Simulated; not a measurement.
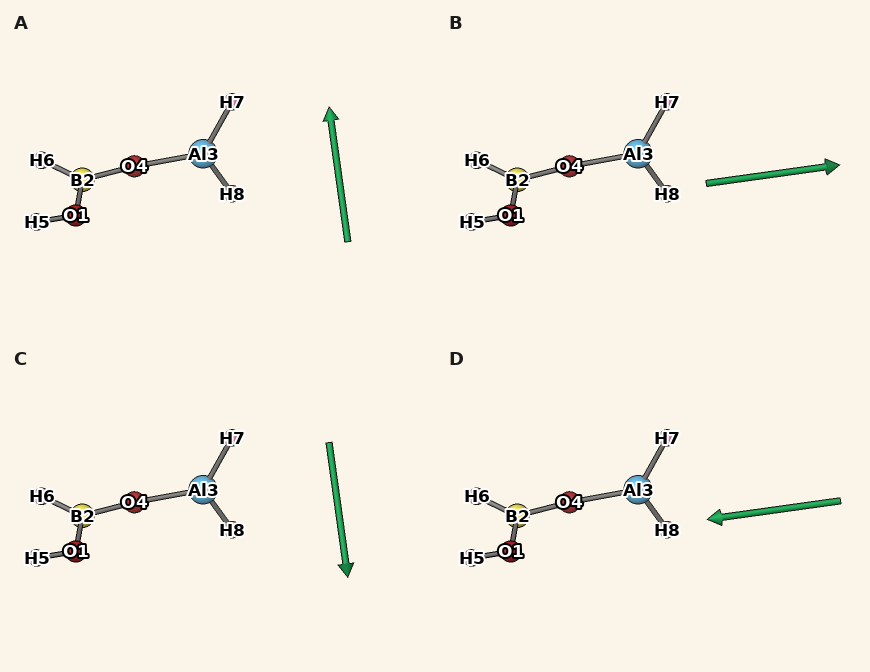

The same molecule four times, each with an arrow. The geometry was computed by an optimisation with PBE-D4/def2-SVP. No frequency run is at hand to confirm it as a minimum. Method: RKS PBE-D4/def2-SVP.

Which arrow points along the dipole moment, from the negative to the positive end?

D. The dipole moment is 0.75 D; it points from the side of H7, H8 to the side of H5 (the outermost atoms at the two ends).

Time and hardware: the run behind this (8 atoms in its input) took 47 s on 2 threads of Arm Neoverse V1. The host was shared, and the program was a development build.
